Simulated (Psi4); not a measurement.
# Run report: Al2H2O4, interaction calculation (part 1 of 2)

The run: interaction calculation of Al2H2O4. Method and program: SAPT0/aug-cc-pVDZ, RHF (Psi4 1.11).

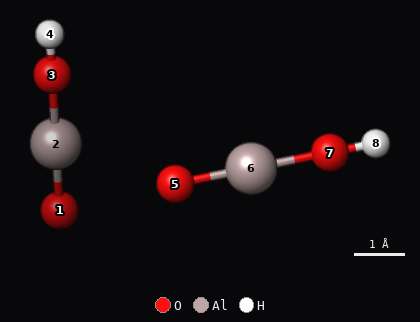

Figure 1. The input geometry (ball-and-stick view, seen at an oblique angle; atoms are numbered from 1 in the order of the input). Sticks mark near contacts.

## Input file (input.in)
```
memory 1600 mb

molecule geom {
  0 1
  O     -1.605830    -1.403740    -0.651200
  Al    -0.474020    -0.415070    -0.191330
  O      0.698750     0.609040     0.285100
  H      1.381100     1.209770     0.557430
  --
  0 1
  O     -0.173490    -1.672130     2.902860
  Al     0.806660    -2.831030     3.310520
  O      1.822100    -4.031640     3.733130
  H      2.410000    -4.735830     3.976310
  symmetry c1
  no_reorient
  no_com
}

set {
  basis       aug-cc-pVDZ
  reference   rhf
  scf_type    df
  freeze_core true
}

energy('sapt0')
```

Machine: 1 thread of Intel Xeon (Granite Rapids), 64 GiB of memory available, shared host.

Command:
```bash
psi4 -n 1 input.in input.out
```

## Output
```
Psi4 1.11 release

   => Loading Basis Set <=

    Name: AUG-CC-PVDZ
    Role: ORBITAL
    Keyword: BASIS

   => Loading Basis Set <=

    Name: AUG-CC-PVDZ
    Role: ORBITAL
    Keyword: BASIS

  //>>>>>>>>>>>>>>>>>>>>>>>>>>>>>>>>>>>//
  //              Dimer HF             //
  //<<<<<<<<<<<<<<<<<<<<<<<<<<<<<<<<<<<//

   => Loading Basis Set <=

    Name: AUG-CC-PVDZ
    Role: ORBITAL
    Keyword: BASIS

         ---------------------------------------------------------
                                   SCF
                              RHF Reference
                        1 Threads,   1525 MiB Core
         ---------------------------------------------------------

  ==> Geometry <==

    Molecular point group: c1
    Full point group: C1

    Geometry (in Angstrom), charge = 0, multiplicity = 1:

       Center              X                  Y                   Z               Mass
    ------------   -----------------  -----------------  -----------------  -----------------
         O           -1.605830000000    -1.403740000000    -0.651200000000    15.994914619570
         AL          -0.474020000000    -0.415070000000    -0.191330000000    26.981538530000
         O            0.698750000000     0.609040000000     0.285100000000    15.994914619570
         H            1.381100000000     1.209770000000     0.557430000000     1.007825032230
         O           -0.173490000000    -1.672130000000     2.902860000000    15.994914619570
         AL           0.806660000000    -2.831030000000     3.310520000000    26.981538530000
         O            1.822100000000    -4.031640000000     3.733130000000    15.994914619570
         H            2.410000000000    -4.735830000000     3.976310000000     1.007825032230

  Running in c1 symmetry.

  Rotational constants: A =      0.11844  B =      0.01308  C =      0.01232 [cm^-1]
  Rotational constants: A =   3550.85995  B =    392.09937  C =    369.28367 [MHz]
  Nuclear repulsion =  279.481869385048014

  Charge       = 0
  Multiplicity = 1
  Electrons    = 60
  Nalpha       = 30
  Nbeta        = 30

  ==> Algorithm <==

  SCF Algorithm Type is DF.
  DIIS enabled.
  MOM disabled.
  Fractional occupation disabled.
  Guess Type is SAD.
  Energy threshold   = 1.00e-08
  Density threshold  = 1.00e-08
  Integral threshold = 1.00e-12

  ==> Primary Basis <==

  Basis Set: AUG-CC-PVDZ
    Blend: AUG-CC-PVDZ
    Number of shells: 68
    Number of basis functions: 164
    Number of Cartesian functions: 176
    Spherical Harmonics?: true
    Max angular momentum: 2

   => Loading Basis Set <=

    Name: (AUG-CC-PVDZ AUX)
    Role: JKFIT
    Keyword: DF_BASIS_SCF

  ==> Integral Setup <==

  DFHelper Memory: AOs need 0.135 GiB; user supplied 1.118 GiB.
  SCF_SUBTYPE=INCORE selected. In-core MEM_DF algorithm will be used.
  Using in-core AOs.

  ==> MemDFJK: Density-Fitted J/K Matrices <==

    J tasked:                   Yes
    K tasked:                   Yes
    wK tasked:                   No
    Memory [MiB]:              1144
    Algorithm:                 Core
    Schwarz Cutoff:           1E-12
    Mask sparsity (%):       4.6327
    Fitting Condition:        1E-10

   => Auxiliary Basis Set <=

  Basis Set: (AUG-CC-PVDZ AUX)
    Blend: AUG-CC-PVDZ-JKFIT
    Number of shells: 216
    Number of basis functions: 664
    Number of Cartesian functions: 774
    Spherical Harmonics?: true
    Max angular momentum: 3

  Minimum eigenvalue in the overlap matrix is 1.4676687264E-04.
  Reciprocal condition number of the overlap matrix is 2.0947268982E-05.
    Using symmetric orthogonalization.

  ==> Pre-Iterations <==

  SCF Guess: Superposition of Atomic Densities via on-the-fly atomic UHF (no occupation information).

   -------------------------
    Irrep   Nso     Nmo
   -------------------------
     A        164     164
   -------------------------
    Total     164     164
   -------------------------

  ==> Iterations <==

                           Total Energy        Delta E     RMS |[F,P]|

   @DF-RHF iter SAD:  -781.92030282397832   -7.81920e+02   0.00000e+00
   @DF-RHF iter   1:  -783.92024363273345   -1.99994e+00   7.36769e-03 ADIIS/DIIS
   @DF-RHF iter   2:  -783.92938726008902   -9.14363e-03   7.39703e-03 ADIIS/DIIS
   @DF-RHF iter   3:  -784.52730291247588   -5.97916e-01   8.42543e-04 ADIIS/DIIS
   @DF-RHF iter   4:  -784.53486081072720   -7.55790e-03   2.44889e-04 ADIIS/DIIS
   @DF-RHF iter   5:  -784.53557390503852   -7.13094e-04   3.68935e-05 DIIS
   @DF-RHF iter   6:  -784.53561083677607   -3.69317e-05   1.18009e-05 DIIS
   @DF-RHF iter   7:  -784.53561461093705   -3.77416e-06   7.29063e-06 DIIS
   @DF-RHF iter   8:  -784.53561611787904   -1.50694e-06   2.52052e-06 DIIS
   @DF-RHF iter   9:  -784.53561658759554   -4.69716e-07   9.15655e-07 DIIS
   @DF-RHF iter  10:  -784.53561665630764   -6.87121e-08   1.59302e-07 DIIS
   @DF-RHF iter  11:  -784.53561665758502   -1.27739e-09   6.70575e-08 DIIS
   @DF-RHF iter  12:  -784.53561665767393   -8.89031e-11   2.47364e-08 DIIS
   @DF-RHF iter  13:  -784.53561665770030   -2.63753e-11   8.01322e-09 DIIS
  Energy and wave function converged.

  ==> Post-Iterations <==

    Orbital Energies [Eh]
    ---------------------

    Doubly Occupied:

       1A    -58.527382     2A    -58.483612     3A    -20.613060
       4A    -20.574548     5A    -20.494394     6A    -20.447874
       7A     -4.945669     8A     -4.901340     9A     -3.260159
      10A     -3.260088    11A     -3.259913    12A     -3.215978
      13A     -3.215709    14A     -3.215370    15A     -1.377408
      16A     -1.339905    17A     -1.185465    18A     -1.138463
      19A     -0.793005    20A     -0.755300    21A     -0.573724
      22A     -0.573642    23A     -0.536489    24A     -0.535998
      25A     -0.476939    26A     -0.431370    27A     -0.421271
      28A     -0.421029    29A     -0.374336    30A     -0.374088

    Virtual:

      31A     -0.006877    32A      0.017239    33A      0.029579
      34A      0.030816    35A      0.037901    36A      0.048367
      37A      0.051847    38A      0.061085    39A      0.068635
      40A      0.072361    41A      0.095580    42A      0.113523
      43A      0.120457    44A      0.137082    45A      0.142335
      46A      0.148153    47A      0.155124    48A      0.160709
      49A      0.169277    50A      0.184015    51A      0.190785
      52A      0.196174    53A      0.212064    54A      0.214610
      55A      0.215692    56A      0.224495    57A      0.238043
      58A      0.243571    59A      0.256523    60A      0.263552
      61A      0.277198    62A      0.281801    63A      0.288518
      64A      0.307802    65A      0.313893    66A      0.351690
      67A      0.371543    68A      0.385895    69A      0.391963
      70A      0.395281    71A      0.401071    72A      0.411555
      73A      0.418521    74A      0.447590    75A      0.460819
      76A      0.473704    77A      0.492668    78A      0.494390
      79A      0.497488    80A      0.522183    81A      0.532167
      82A      0.537551    83A      0.551642    84A      0.562923
      85A      0.581291    86A      0.589788    87A      0.602601
      88A      0.619270    89A      0.650198    90A      0.678529
      91A      0.688495    92A      0.706053    93A      0.715806
      94A      0.717177    95A      0.721442    96A      0.741515
      97A      0.828165    98A      0.871444    99A      0.937302
     100A      0.961756   101A      0.984336   102A      1.001602
     103A      1.025829   104A      1.056299   105A      1.120848
     106A      1.156363   107A      1.160880   108A      1.172705
     109A      1.196879   110A      1.227534   111A      1.238300
     112A      1.255231   113A      1.264698   114A      1.284731
     115A      1.318322   116A      1.325438   117A      1.344483
     118A      1.355822   119A      1.369131   120A      1.378394
     121A      1.499002   122A      1.511238   123A      1.526978
     124A      1.583948   125A      1.682370   126A      1.718498
     127A      1.842795   128A      1.849240   129A      1.881560
     130A      1.898911   131A      1.961086   132A      1.983217
     133A      2.239764   134A      2.245524   135A      2.270352
     136A      2.285733   137A      2.291435   138A      2.325675
     139A      2.659505   140A      2.705779   141A      2.998597
     142A      3.036876   143A      3.242935   144A      3.277966
     145A      3.538787   146A      3.542838   147A      3.580295
     148A      3.587318   149A      3.716421   150A      3.723544
     151A      3.739765   152A      3.747650   153A      3.751236
     154A      3.760343   155A      3.785723   156A      3.794004
     157A      3.850075   158A      3.854185   159A      3.882568
     160A      3.893510   161A      3.894964   162A      3.912264
     163A      4.228258   164A      4.263992

    Final Occupation by Irrep:
              A
    DOCC [    30 ]
    NA   [    30 ]
    NB   [    30 ]

  @DF-RHF Final Energy:  -784.53561665770030

   => Energetics <=

    Nuclear Repulsion Energy =            279.4818693850480145
    One-Electron Energy =               -1648.5879199030716791
    Two-Electron Energy =                 584.5704338603234191
    Total Energy =                       -784.5356166577003023

Computation Completed

Properties will be evaluated at   0.000000,   0.000000,   0.000000 [a0]

Properties computed using the SCF density matrix

 Multipole Moments:

 ------------------------------------------------------------------------------------
     Multipole            Electronic (a.u.)      Nuclear  (a.u.)        Total (a.u.)
 ------------------------------------------------------------------------------------

 L = 1.  Multiply by 2.5417464519 to convert [e a0] to [Debye]
 Dipole X            :        -23.0780691           26.5462301            3.4681610
 Dipole Y            :        184.2176714         -184.6510357           -0.4333642
 Dipole Z            :       -178.2368010          179.9819193            1.7451182
 Magnitude           :                                                    3.9065820

 ------------------------------------------------------------------------------------

	total time  =          2 seconds =       0.03 minutes

  //>>>>>>>>>>>>>>>>>>>>>>>>>>>>>>>>>>>//
  //            Monomer A HF           //
  //<<<<<<<<<<<<<<<<<<<<<<<<<<<<<<<<<<<//

  ==> Geometry <==

    Molecular point group: c1
    Full point group: C1

    Geometry (in Angstrom), charge = 0, multiplicity = 1:

       Center              X                  Y                   Z               Mass
    ------------   -----------------  -----------------  -----------------  -----------------
         O           -1.605830000000    -1.403740000000    -0.651200000000    15.994914619570
         AL          -0.474020000000    -0.415070000000    -0.191330000000    26.981538530000
         O            0.698750000000     0.609040000000     0.285100000000    15.994914619570
         H            1.381100000000     1.209770000000     0.557430000000     1.007825032230
      Gh(O)          -0.173490000000    -1.672130000000     2.902860000000    15.994914619570
      Gh(AL)          0.806660000000    -2.831030000000     3.310520000000    26.981538530000
      Gh(O)           1.822100000000    -4.031640000000     3.733130000000    15.994914619570
      Gh(H)           2.410000000000    -4.735830000000     3.976310000000     1.007825032230

  Running in c1 symmetry.

  Rotational constants: A =      0.11844  B =      0.01308  C =      0.01232 [cm^-1]
  Rotational constants: A =   3550.85995  B =    392.09937  C =    369.28367 [MHz]
  Nuclear repulsion =   87.552350944766232

  Charge       = 0
  Multiplicity = 1
  Electrons    = 30
  Nalpha       = 15
  Nbeta        = 15

  ==> Iterations <==

                           Total Energy        Delta E     RMS |[F,P]|

   @DF-RHF iter SAD:  -390.92883546150887   -3.90929e+02   0.00000e+00
   @DF-RHF iter   1:  -391.94502435362887   -1.01619e+00   5.27456e-03 ADIIS/DIIS
   @DF-RHF iter   2:  -391.92497009389081    2.00543e-02   5.48885e-03 ADIIS/DIIS
   @DF-RHF iter   3:  -392.25819934709784   -3.33229e-01   6.48139e-04 ADIIS/DIIS
   @DF-RHF iter   4:  -392.26265337802209   -4.45403e-03   1.80139e-04 ADIIS/DIIS
   @DF-RHF iter   5:  -392.26302527992664   -3.71902e-04   2.58821e-05 DIIS
   @DF-RHF iter   6:  -392.26304209798832   -1.68181e-05   5.43736e-06 DIIS
   @DF-RHF iter   7:  -392.26304358275917   -1.48477e-06   2.27085e-06 DIIS
   @DF-RHF iter   8:  -392.26304398421041   -4.01451e-07   9.41905e-07 DIIS
   @DF-RHF iter   9:  -392.26304406678366   -8.25733e-08   1.71153e-07 DIIS
   @DF-RHF iter  10:  -392.26304406855064   -1.76698e-09   3.07418e-08 DIIS
   @DF-RHF iter  11:  -392.26304406857173   -2.10889e-11   3.53121e-09 DIIS
  Energy and wave function converged.

  ==> Post-Iterations <==

    Final Occupation by Irrep:
              A
    DOCC [    15 ]
    NA   [    15 ]
    NB   [    15 ]

  @DF-RHF Final Energy:  -392.26304406857173

   => Energetics <=

    Nuclear Repulsion Energy =             87.5523509447662320
    One-Electron Energy =                -719.6626984378829093
    Two-Electron Energy =                 239.8473034245449469
    Total Energy =                       -392.2630440685717303

Computation Completed

Properties will be evaluated at   0.000000,   0.000000,   0.000000 [a0]

Properties computed using the SCF density matrix

 Multipole Moments:

 ------------------------------------------------------------------------------------
     Multipole            Electronic (a.u.)      Nuclear  (a.u.)        Total (a.u.)
 ------------------------------------------------------------------------------------
```

Timing: the Psi4 run behind this (8 atoms in its input) took 10 s of wall time on one thread of Intel Xeon 6975P-C (Granite Rapids). The machine was shared with other jobs, which can slow a run.
